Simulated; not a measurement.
# KCdRu: one candidate of a structure search

Aim: relax a trial structure of KCdRu and see where it ends.

Program: an electronic-structure code. Level of theory: DFT PBE, scalar-relativistic, plane waves, PAW. These are calculated values, not measurements.

## Step 1: Starting point

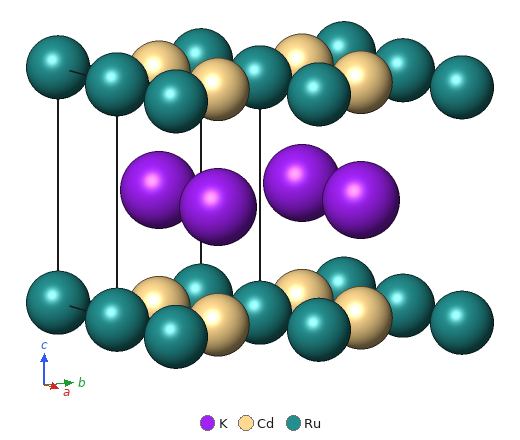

The starting structure, seen slightly off an axis (potassium purple, cadmium orange, ruthenium teal). 2×2×1 cells are drawn. Atoms on the faces are drawn again on the opposite ones.

Structure file:

```
K Cd Ru
1.0
     3.80468    0.00000    0.00000
     0.00000    3.80468    0.00000
     0.00000    0.00000    5.83255
K Cd Ru
1 1 1
Direct
  0.50000 0.50000 0.50000
  0.50000 0.50000 0.00000
  0.00000 0.00000 0.00000
```

A structure generator made this guess: random cell by space group and Wyckoff sites (P4/mmm, No. 123). Its size is a rough estimate.

## Step 2: The guess as it stands, on a coarse mesh

Contents of input.yaml:

```yaml
crystal:
  lattice:
    - [3.80468442, 0.0, 0.0]
    - [0.0, 3.80468442, 0.0]
    - [0.0, 0.0, 5.83255085]
  atoms:
    - { symbol: K, position: [0.5, 0.5, 0.5] }
    - { symbol: Cd, position: [0.5, 0.5, 0.0] }
    - { symbol: Ru, position: [0.0, 0.0, 0.0] }
basis:
  ecutwfc: 420
kpoints:
  mp_grid: { grid: [4, 4, 4] }
hamiltonian:
  xc: pbe
scf:
  occupations: { method: gaussian, width: 0.1 }
  lower_state_search: "off"
output:
  forces: true
  stress: true
  eigenvalues: true
```

On the command line:

```bash
dft run input.yaml --threads 1 --pin off --max-ram 2048MiB --backend cpu --events-out ev --progress --plain --runs-dir out
```

Standard output (excerpt; [...] marks lines left out):

```text
Warning: RAYON_NUM_THREADS=1 ignored (pool sized by the plan → 1); use --threads N
[...]
Pseudopotentials: kind: paw
Pseudopotential: K, paw, valence charge 9, recommended cutoff 420 eV (normal), K.paw
Pseudopotential: Cd, paw, valence charge 20, recommended cutoff 420 eV (normal), Cd.paw
Pseudopotential: Ru, paw, valence charge 16, recommended cutoff 420 eV (normal), Ru.paw
Functional definition: PBE
[...]
Crystal: 3 atoms, lattice volume = 84.430 Å³
Basis set: ecut = 420 eV, 1651 PW (Γ), exchange–correlation on 54×54×80 points (8 copies of the dense FFT grid, shifted against one another)
Bands: 27, of which v1, the nominal top of the filled ones, is band 23 counted from 1 (22 counted from 0)
Symmetry: 16 space group operations
Space group: P4/mmm (ITA 123), of the structure as read, at distance tolerance 4.4e-5 Å
k-points: 18 of 64
[...]
SCF iter   1: F=—  HF=-15668.033771 eV  |F-HF|=—  |Δ(HF+E_count)|=         —  Δρ=1.23e-2  dr2=7.09e-2  ethr=1.77e-3  ⟨swp⟩=6.2  Hψ=1998  notcnv=0
[...]
SCF iter   7: F=-15668.024902 eV  HF=-15668.024902 eV  |F-HF|=7.71e-9  |Δ(HF+E_count)|=   1.36e-7  Δρ=5.84e-6  dr2=2.69e-8  ethr=2.22e-10  ⟨swp⟩=5.4  Hψ=2163  notcnv=0
[...]
SCF converged after 7 iterations
Free energy (F): -15668.024902 eV
[...]
E sigma→0 (E₀):  -15668.008533 eV
Entropy (-TS):   -0.032738 eV (-10.913 meV/atom)
Fermi energy:    8.407542 eV
[...]
--- Forces (eV/Å), atoms counted from 1 ---
  atom   1  K      0.00000000     0.00000000     0.00000000
  atom   2  Cd     0.00000000     0.00000000     0.00000000
  atom   3  Ru    -0.00000000     0.00000000     0.00000000
[...]
--- Stress (GPa, compression-positive) ---
       -1.862344       0.000000       0.000000
        0.000000      -1.862344       0.000000
        0.000000       0.000000       6.997888
  P = ⅓ Tr σ = 1.0911 GPa (10.911 kbar)
--- Band table (eV; the first three rows and the last of 18) ---
  k-point 0: bands = ["-93.6194", "-62.8635", "-54.7520", "-54.6292", "-54.6292", "-33.0190", "-33.0190", "-32.6503", "-22.4167", "-6.0243", "-5.7934", "-5.7934", "0.1039", "0.1233", "0.1719", "0.4596", "0.4596", "3.0072", "7.5905", "7.6748", "8.4549", "8.4549", "8.9075", "9.3335", [...]
[...]
```

Wall time 2.5 s (1 thread of Arm Neoverse V2, shared host); peak memory 0.35 GiB.

The probe gives pressure 1.1 GPa, largest force 0.00 eV/Å, gap on this mesh none (metal). A guess like this is first relaxed loosely on the coarse mesh.

## Step 3: Coarse relaxation

input.yaml, as its differences from that of step 2:

```diff
@@ -22 +22,6 @@
   eigenvalues: true
+relax:
+  adjacent_minimum: "off"
+  f_tol: 0.04
+  max_steps: 70
+  cell: { stress_tol: 0.4 }
```

On the command line:

```bash
dft run input.yaml --threads 1 --pin off --max-ram 2048MiB --backend cpu --events-out ev --progress --plain --runs-dir out
```

Standard output:

```text
Warning: RAYON_NUM_THREADS=1 ignored (pool sized by the plan → 1); use --threads N
Engine: dft, aarch64-unknown-linux-gnu
[... 5 set-up lines as earlier in the session ...]
  parameter kappa = 0.804
  parameter beta = 0.06672455060314922
  exchange = pbe_x(kappa = kappa, mu = beta*pi^2/3)
  correlation = pbe_c(beta = beta)
Crystal: 3 atoms, lattice volume = 84.430 Å³
Basis set: ecut = 420 eV, 1651 PW (Γ), exchange–correlation on 54×54×80 points (8 copies of the dense FFT grid, shifted against one another)
Bands: 27, of which v1, the nominal top of the filled ones, is band 23 counted from 1 (22 counted from 0)
[... 2 set-up lines as earlier in the session ...]
k-points: 18 of 64
Non-local potential: K, projectors of the file, l = 0: 3, l = 1: 2, l = 2: 2
Non-local potential: Cd, projectors of the file, l = 0: 3, l = 1: 2, l = 2: 2, l = 3: 1
Non-local potential: Ru, projectors of the file, l = 0: 3, l = 1: 2, l = 2: 2, l = 3: 1
PAW form: soft (Blöchl's): semilocal exchange-correlation on the pseudo side does not see the compensation charge
PAW one-centre angular grid: K, 110 points (default); XC on 64 Gauss nodes
PAW one-centre angular grid: Cd, 590 points (default); XC on 64 Gauss nodes
PAW one-centre angular grid: Ru, 590 points (default); XC on 64 Gauss nodes
Initial density: superposition of atomic densities (neutral atoms: chi_scale 0, normalization atom), corrected by the library's trained network
Initial wavefunctions: pseudopotential atomic-orbital guess
Functional: x = pbe(κ = 0.804, μ = 0.2195149727645171), c = pbe(β = 0.06672455060314922)
SCF iter   1: F=—  HF=-15668.033771 eV  |F-HF|=—  |Δ(HF+E_count)|=         —  Δρ=1.23e-2  dr2=7.09e-2  ethr=1.77e-3  ⟨swp⟩=6.2  Hψ=1998  notcnv=0
preconditioner: auto → LDOS  [metal: Δε(μ)=0.022 eV  Ē_g=9.471 eV  σ=0.100 eV  W_gap=0.12  n_scr=20 (ndim 8)  ℏωp=21.0 eV  f_vac=0.124  D(μ)=5.90/eV (n_scr^D=58)  β→1.0]
SCF iter   2: F=—  HF=-15668.030687 eV  |F-HF|=—  |Δ(HF+E_count)|=   3.08e-3  Δρ=6.89e-3  dr2=4.02e-2  ethr=1.58e-4  ⟨swp⟩=2.0  Hψ=985  notcnv=0  defer=1
SCF iter   3: F=—  HF=-15668.025251 eV  |F-HF|=—  |Δ(HF+E_count)|=   5.44e-3  Δρ=1.84e-3  dr2=2.86e-3  ethr=8.94e-5  ⟨swp⟩=2.6  Hψ=818  notcnv=0  defer=1
SCF iter   4: F=—  HF=-15668.024875 eV  |F-HF|=—  |Δ(HF+E_count)|=   3.76e-4  Δρ=4.06e-4  dr2=1.11e-4  ethr=6.35e-6  ⟨swp⟩=1.9  Hψ=646  notcnv=0
SCF iter   5: F=—  HF=-15668.024877 eV  |F-HF|=—  |Δ(HF+E_count)|=   2.85e-6  Δρ=1.09e-4  dr2=1.18e-5  ethr=2.47e-7  ⟨swp⟩=2.0  Hψ=700  notcnv=0
SCF iter   6: F=—  HF=-15668.024902 eV  |F-HF|=—  |Δ(HF+E_count)|=   2.46e-5  Δρ=3.24e-5  dr2=5.65e-7  ethr=2.63e-8  ⟨swp⟩=2.0  Hψ=682  notcnv=0
SCF iter   7: F=-15668.024902 eV  HF=-15668.024902 eV  |F-HF|=7.71e-9  |Δ(HF+E_count)|=   1.36e-7  Δρ=5.84e-6  dr2=2.69e-8  ethr=2.22e-10  ⟨swp⟩=5.4  Hψ=2163  notcnv=0
SCF 1 converged in 7 iterations: F = -15668.024902 eV  dr2 = 2.69e-8
relax step   1: F+E_penalty+E_count = -15668.02490216 eV  Δ(F+E_penalty+E_count) = +0.000e0 eV  max|allowed force component| = 5.575e-29 eV/Å  Δτ_max = 0.0000 Å  P = +1.091 GPa  Ω = 84.430 Å³  (7 SCF iters, dr2 threshold 1.00e-7 eV, accepted)
Crystal: 3 atoms, lattice volume = 85.057 Å³
Basis set: ecut = 420 eV, 1669 PW (Γ), exchange–correlation on 54×54×80 points (8 copies of the dense FFT grid, shifted against one another)
Initial density: handed on by an earlier stage of this run
Initial wavefunctions: those handed on with the density
iter 1 solved again at ethr=1.07e-5 eV; its pass at ethr=3.10e-3 eV (dr2=4.83e-3 eV) is discarded
SCF iter   1: F=—  HF=-15668.149187 eV  |F-HF|=—  |Δ(HF+E_count)|=         —  Δρ=3.43e-3  dr2=5.32e-3  ethr=1.07e-5  ⟨swp⟩=1.7  Hψ=2748  notcnv=0
preconditioner: auto → LDOS  [metal: Δε(μ)=0.035 eV  Ē_g=9.441 eV  σ=0.100 eV  W_gap=0.20  n_scr=20 (ndim 8)  ℏωp=20.9 eV  f_vac=0.131  D(μ)=6.03/eV (n_scr^D=66)  β→1.0]
SCF iter   2: F=—  HF=-15668.149281 eV  |F-HF|=—  |Δ(HF+E_count)|=   9.46e-5  Δρ=1.82e-3  dr2=4.21e-3  ethr=1.07e-5  ⟨swp⟩=2.1  Hψ=803  notcnv=0
SCF iter   3: F=—  HF=-15668.148791 eV  |F-HF|=—  |Δ(HF+E_count)|=   4.90e-4  Δρ=4.29e-4  dr2=1.60e-4  ethr=9.36e-6  ⟨swp⟩=2.0  Hψ=566  notcnv=0
SCF iter   4: F=—  HF=-15668.148729 eV  |F-HF|=—  |Δ(HF+E_count)|=   6.15e-5  Δρ=6.06e-5  dr2=2.73e-6  ethr=3.55e-7  ⟨swp⟩=2.1  Hψ=832  notcnv=0
SCF iter   5: F=—  HF=-15668.148730 eV  |F-HF|=—  |Δ(HF+E_count)|=   1.27e-6  Δρ=4.16e-5  dr2=1.14e-6  ethr=6.67e-10  ⟨swp⟩=6.1  Hψ=2198  notcnv=0
SCF iter   6: F=-15668.148730 eV  HF=-15668.148730 eV  |F-HF|=2.97e-8  |Δ(HF+E_count)|=   2.13e-7  Δρ=6.58e-6  dr2=3.31e-8  ethr=6.67e-10  ⟨swp⟩=2.9  Hψ=1916  notcnv=0
SCF 2 converged in 6 iterations: F = -15668.148730 eV  dr2 = 3.31e-8
relax step   2: F+E_penalty+E_count = -15668.14873030 eV  Δ(F+E_penalty+E_count) = -1.238e-1 eV  max|allowed force component| = 4.286e-29 eV/Å  Δτ_max = 0.0000 Å  P = +1.894 GPa  Ω = 85.057 Å³  energy of the carried Pulay correction = -1.218e-5 eV  (6 SCF iters, dr2 threshold 3.00e-7 eV, accepted)
Crystal: 3 atoms, lattice volume = 89.257 Å³
Basis set: ecut = 420 eV, 1733 PW (Γ), exchange–correlation on 54×54×80 points (8 copies of the dense FFT grid, shifted against one another)
iter 1 solved again at ethr=1.49e-4 eV; its pass at ethr=3.10e-3 eV (dr2=6.71e-2 eV) is discarded
SCF iter   1: F=—  HF=-15668.192163 eV  |F-HF|=—  |Δ(HF+E_count)|=         —  Δρ=5.95e-3  dr2=6.88e-2  ethr=1.49e-4  ⟨swp⟩=1.0  Hψ=2396  notcnv=0
preconditioner: auto → LDOS  [metal: Δε(μ)=0.027 eV  Ē_g=9.348 eV  σ=0.100 eV  W_gap=0.15  n_scr=20 (ndim 8)  ℏωp=20.4 eV  f_vac=0.148  D(μ)=6.66/eV (n_scr^D=66)  β→1.0]
SCF iter   2: F=—  HF=-15668.185604 eV  |F-HF|=—  |Δ(HF+E_count)|=   6.56e-3  Δρ=4.61e-3  dr2=2.42e-2  ethr=1.49e-4  ⟨swp⟩=2.0  Hψ=658  notcnv=0
SCF iter   3: F=—  HF=-15668.183952 eV  |F-HF|=—  |Δ(HF+E_count)|=   1.65e-3  Δρ=4.37e-4  dr2=1.27e-4  ethr=5.37e-5  ⟨swp⟩=2.0  Hψ=601  notcnv=0
SCF iter   4: F=—  HF=-15668.184154 eV  |F-HF|=—  |Δ(HF+E_count)|=   2.03e-4  Δρ=1.92e-4  dr2=3.51e-5  ethr=2.82e-7  ⟨swp⟩=2.2  Hψ=869  notcnv=0
SCF iter   5: F=—  HF=-15668.184176 eV  |F-HF|=—  |Δ(HF+E_count)|=   2.16e-5  Δρ=4.67e-5  dr2=3.19e-6  ethr=7.80e-8  ⟨swp⟩=2.0  Hψ=568  notcnv=0
SCF iter   6: F=-15668.184176 eV  HF=-15668.184176 eV  |F-HF|=3.19e-8  |Δ(HF+E_count)|=   7.94e-8  Δρ=1.03e-5  dr2=5.39e-8  ethr=6.67e-10  ⟨swp⟩=5.4  Hψ=2122  notcnv=0
SCF 3 converged in 6 iterations: F = -15668.184176 eV  dr2 = 5.39e-8
relax step   3: F+E_penalty+E_count = -15668.18417575 eV  Δ(F+E_penalty+E_count) = -3.545e-2 eV  max|allowed force component| = 1.578e-29 eV/Å  Δτ_max = 0.0000 Å  P = +0.162 GPa  Ω = 89.257 Å³  energy of the carried Pulay correction = -6.812e-4 eV  (6 SCF iters, dr2 threshold 3.00e-7 eV, accepted)
Crystal: 3 atoms, lattice volume = 89.936 Å³
Basis set: ecut = 420 eV, 1757 PW (Γ), exchange–correlation on 54×54×80 points (8 copies of the dense FFT grid, shifted against one another)
iter 1 solved again at ethr=3.90e-6 eV; its pass at ethr=3.10e-3 eV (dr2=1.76e-3 eV) is discarded
SCF iter   1: F=—  HF=-15668.185984 eV  |F-HF|=—  |Δ(HF+E_count)|=         —  Δρ=9.79e-4  dr2=1.95e-3  ethr=3.90e-6  ⟨swp⟩=2.0  Hψ=2485  notcnv=0
preconditioner: auto → LDOS  [metal: Δε(μ)=0.039 eV  Ē_g=9.323 eV  σ=0.100 eV  W_gap=0.21  n_scr=20 (ndim 8)  ℏωp=20.3 eV  f_vac=0.150  D(μ)=6.18/eV (n_scr^D=66)  β→1.0]
SCF iter   2: F=—  HF=-15668.185843 eV  |F-HF|=—  |Δ(HF+E_count)|=   1.41e-4  Δρ=8.87e-4  dr2=1.08e-3  ethr=3.90e-6  ⟨swp⟩=2.0  Hψ=584  notcnv=0
SCF iter   3: F=—  HF=-15668.185756 eV  |F-HF|=—  |Δ(HF+E_count)|=   8.74e-5  Δρ=7.49e-5  dr2=2.82e-6  ethr=2.41e-6  ⟨swp⟩=2.0  Hψ=554  notcnv=0
SCF iter   4: F=—  HF=-15668.185735 eV  |F-HF|=—  |Δ(HF+E_count)|=   2.07e-5  Δρ=3.62e-5  dr2=1.19e-6  ethr=6.67e-10  ⟨swp⟩=6.7  Hψ=2267  notcnv=0
SCF iter   5: F=-15668.185735 eV  HF=-15668.185736 eV  |F-HF|=1.52e-7  |Δ(HF+E_count)|=   7.12e-7  Δρ=1.68e-5  dr2=1.95e-7  ethr=6.67e-10  ⟨swp⟩=2.5  Hψ=1815  notcnv=0
SCF 4 converged in 5 iterations: F = -15668.185735 eV  dr2 = 1.95e-7
relax step   4: F+E_penalty+E_count = -15668.18573541 eV  Δ(F+E_penalty+E_count) = -1.560e-3 eV  max|allowed force component| = 6.061e-29 eV/Å  Δτ_max = 0.0000 Å  P = +0.027 GPa  Ω = 89.936 Å³  energy of the carried Pulay correction = -7.774e-4 eV  (5 SCF iters, dr2 threshold 3.00e-7 eV, accepted)
Basis set: ecut = 420 eV, 1757 PW (Γ), exchange–correlation on 54×54×90 points (8 copies of the dense FFT grid, shifted against one another)
Initial wavefunctions: pseudopotential atomic-orbital guess (no wavefunctions were taken with the density)
iter 1 solved again at ethr=3.98e-7 eV; its pass at ethr=3.10e-3 eV (dr2=1.79e-4 eV) is discarded
SCF iter   1: F=—  HF=-15668.185739 eV  |F-HF|=—  |Δ(HF+E_count)|=         —  Δρ=2.88e-4  dr2=9.50e-6  ethr=3.98e-7  ⟨swp⟩=2.8  Hψ=3044  notcnv=0
preconditioner: auto → LDOS  [metal: Δε(μ)=0.038 eV  Ē_g=9.323 eV  σ=0.100 eV  W_gap=0.21  n_scr=20 (ndim 8)  ℏωp=20.3 eV  f_vac=0.149  D(μ)=6.09/eV (n_scr^D=66)  β→1.0]
SCF iter   2: F=—  HF=-15668.187272 eV  |F-HF|=—  |Δ(HF+E_count)|=   1.53e-3  Δρ=9.55e-5  dr2=1.69e-5  ethr=2.11e-8  ⟨swp⟩=2.0  Hψ=863  notcnv=0
SCF iter   3: F=—  HF=-15668.187256 eV  |F-HF|=—  |Δ(HF+E_count)|=   1.65e-5  Δρ=1.82e-5  dr2=2.40e-7  ethr=2.11e-8  ⟨swp⟩=2.0  Hψ=570  notcnv=0
SCF iter   4: F=—  HF=-15668.187261 eV  |F-HF|=—  |Δ(HF+E_count)|=   5.39e-6  Δρ=1.28e-5  dr2=1.89e-7  ethr=5.33e-10  ⟨swp⟩=2.0  Hψ=868  notcnv=0
SCF iter   5: F=—  HF=-15668.187261 eV  |F-HF|=—  |Δ(HF+E_count)|=   1.30e-8  Δρ=1.92e-6  dr2=6.04e-9  ethr=4.19e-10  ⟨swp⟩=2.4  Hψ=655  notcnv=0
SCF iter   6: F=-15668.187261 eV  HF=-15668.187261 eV  |F-HF|=3.42e-10  |Δ(HF+E_count)|=  5.09e-11  Δρ=8.76e-7  dr2=5.07e-10  ethr=4.27e-12  ⟨swp⟩=4.0  Hψ=1701  notcnv=0
SCF 5 converged in 6 iterations: F = -15668.187261 eV  dr2 = 5.07e-10
relax step   5: F+E_penalty+E_count = -15668.18726089 eV  Δ(F+E_penalty+E_count) = -1.525e-3 eV  max|allowed force component| = 1.801e-29 eV/Å  Δτ_max = 0.0000 Å  P = +0.059 GPa  Ω = 89.936 Å³  stress off target by 1.42e-1 GPa  SCF on the basis re-selected at this cell (its energy is not comparable with the rows above)  (6 SCF iters)
basis re-selected at this cell: Δ(F+E_penalty+E_count) = -1.525e-3 eV, ΔP = +0.032 GPa vs the last step (what re-selecting the basis moved, of the pressure what is left beyond the Pulay correction that the steps carried, after the strain that the cell walked since its last selection, with what the two solves' SCF thresholds leave and, on support functions, any second-order correction that the steps lacked; it is no measure of the basis error at this ecutwfc). The dense FFT grid was sized anew with the basis: this SCF ran on 27×27×45 points, the steps before it on 27×27×40, so part of this shift can come from that change (see relax.cell in the input reference). This SCF's stress stands 1.42e-1 GPa from its target on what of the cell is left free (relax.cell.stress_tol is 4.00e-1 GPa) and its largest allowed force component is 1.80e-29 eV/Å (relax.f_tol is 4.00e-2 eV/Å): within both
SCF converged after 6 iterations
Free energy (F): -15668.187261 eV
Harris-Foulkes:  -15668.187261 eV  (|F-HF|=3.42e-10)
Internal energy: -15668.156850 eV  (E = F + TS)
E sigma→0 (E₀):  -15668.172056 eV
Entropy (-TS):   -0.030410 eV (-10.137 meV/atom)
Fermi energy:    7.761580 eV
--- Per-component energies (eV) ---
  E_band       = -863.973633
  E_kinetic    = 1273.990927
  E_local      = -8083.267997  (includes V_loc(G=0)·N_el)
  E_nonlocal   = 391.854599
  E_hartree    = 3483.156118
  E_xc         = -500.187094
  E_vxc        = -622.567105  (∫ρ·V_xc dr)
  E_paw        = -8325.685981  (= ΣΔE_a)
  E_vpaw       = -790.298154  (= ΣTr[D̂ρ^β])
  E_aug_tail   = -0.000162  (compensation charges beyond the density's cutoff)
  E_ewald      = -3908.017261
  E_smearing   = -0.030410  (= −TS)
  E_closure    = -0.000000  (closes the sum)
  Σ components = -15668.187261   (vs F -15668.187261, Δ=0.00e0)
--- Forces (eV/Å), atoms counted from 1 ---
  atom   1  K      0.00000000     0.00000000     0.00000000
  atom   2  Cd     0.00000000     0.00000000     0.00000000
  atom   3  Ru    -0.00000000    -0.00000000     0.00000000
  max |Σ_I F_I| component: 2.17e-29 eV/Å
--- Stress (GPa, compression-positive) ---
        0.017051       0.000000       0.000000
        0.000000       0.017051       0.000000
        0.000000       0.000000       0.141630
  P = ⅓ Tr σ = 0.0586 GPa (0.586 kbar)
--- Band table (eV; the first three rows and the last of 18) ---
  k-point 0: bands = ["-94.0606", "-63.5364", "-55.1542", "-55.0895", "-55.0895", "-33.6737", "-33.6737", "-33.3563", "-23.3709", "-6.8448", "-6.7601", "-6.7601", "-0.4163", "-0.3643", "-0.3239", "0.0484", "0.0484", "2.4747", "6.9184", "7.0914", "7.8307", "7.8307", "8.1665", "8.3779", "9.9321", "12.2230", "13.4399"]
  k-point 1: bands = ["-94.0606", "-63.5364", "-55.1542", "-55.0895", "-55.0895", "-33.6737", "-33.6737", "-33.3563", "-23.3708", "-6.8559", "-6.7604", "-6.7604", "-0.4163", "-0.3641", "-0.3111", "0.0509", "0.0509", "2.6148", "6.7677", "7.0945", "7.6935", "7.8341", "7.8341", "8.3780", "10.4773", "12.1775", "13.1162"]
  k-point 2: bands = ["-94.0606", "-63.5364", "-55.1542", "-55.0895", "-55.0895", "-33.6737", "-33.6737", "-33.3563", "-23.3707", "-6.8669", "-6.7607", "-6.7607", "-0.4163", "-0.3640", "-0.2988", "0.0534", "0.0534", "2.7740", "6.4838", "7.0975", "7.5159", "7.8377", "7.8377", "8.3782", "10.7790", "12.1335", "12.8926"]
  k-point 17: bands = ["-94.0606", "-63.5355", "-55.1541", "-55.0909", "-55.0909", "-33.6856", "-33.6856", "-33.3543", "-23.3269", "-7.0002", "-7.0002", "-6.7928", "-0.4021", "-0.0863", "-0.0863", "-0.0756", "0.2970", "4.6159", "7.3993", "7.3993", "7.8462", "8.0406", "8.3993", "8.3993", "9.9959", "10.9830", "11.7253"]
--- Relaxed structure (4 steps of the walk, 4 accepted, 1 SCFs on fresh bases) ---
  F+E_penalty+E_count = -15668.18726089 eV   max|allowed force component| = 1.801e-29 eV/Å   (the final SCF, on the basis selected at the relaxed cell)
  cell:  # Å, volume = 89.9358 Å³
    - [3.7632752307193926, 0.0, 0.0]
    - [0.0, 3.7632752307193926, 0.0]
    - [0.0, 0.0, 6.350395358120528]
  atoms:
    - { symbol: K, position: [0.5, 0.5, 0.5] }
    - { symbol: Cd, position: [0.5, 0.5, 0.0] }
    - { symbol: Ru, position: [-8.357567236192333e-35, -8.70030658657246e-36, 0.0] }
```

Run time: 14 s. Hardware: 1 thread of Arm Neoverse V2, shared host; peak memory 0.38 GiB.

Relaxation path:

| step | energy from step 1 (eV/cell) | largest force component (eV/Å) | pressure (GPa) | volume (Å³) |
| --- | --- | --- | --- | --- |
| 1 | 0.0000 | 0.0000 | 1.09 | 84.43 |
| 2 | -0.1238 | 0.0000 | 1.89 | 85.06 |
| 3 | -0.1593 | 0.0000 | 0.16 | 89.26 |
| 4 | -0.1608 | 0.0000 | 0.03 | 89.94 |
| 5 | -0.1624 | 0.0000 | 0.06 | 89.94 |

Step 1 is the start. Step 5 repeats the geometry before it on a plane-wave basis chosen anew for that cell, so its energy need not be comparable with the rows above.

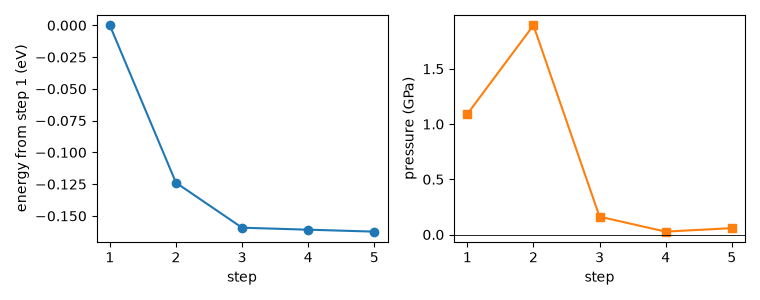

Energy and pressure along the relaxation.

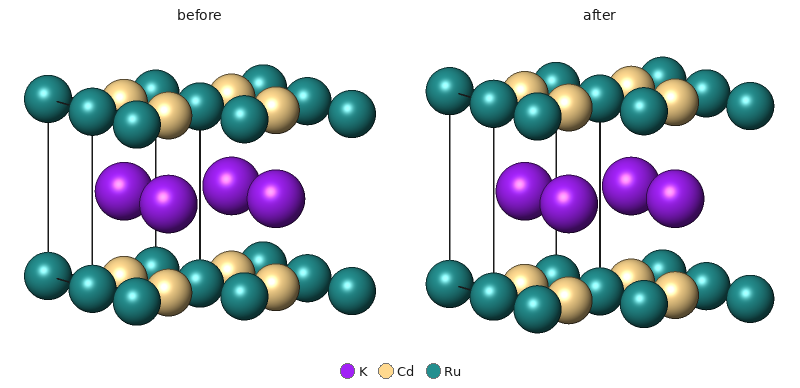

Before and after, at one scale.

|  | before | after | change |
| --- | --- | --- | --- |
| a (Å) | 3.805 | 3.763 | -1.1 % |
| b (Å) | 3.805 | 3.763 | -1.1 % |
| c (Å) | 5.833 | 6.350 | +8.9 % |
| volume (Å³/atom) | 28.14 | 29.98 | +6.5 % |
| shortest distance (Å) | 2.690 | 2.661 | -1.1 % |
| space group (0.01 Å) | P4/mmm | P4/mmm | same |

The run keeps the 16 symmetry operations of the start, so it could not have lowered the symmetry.

[end of part 1 of 2]
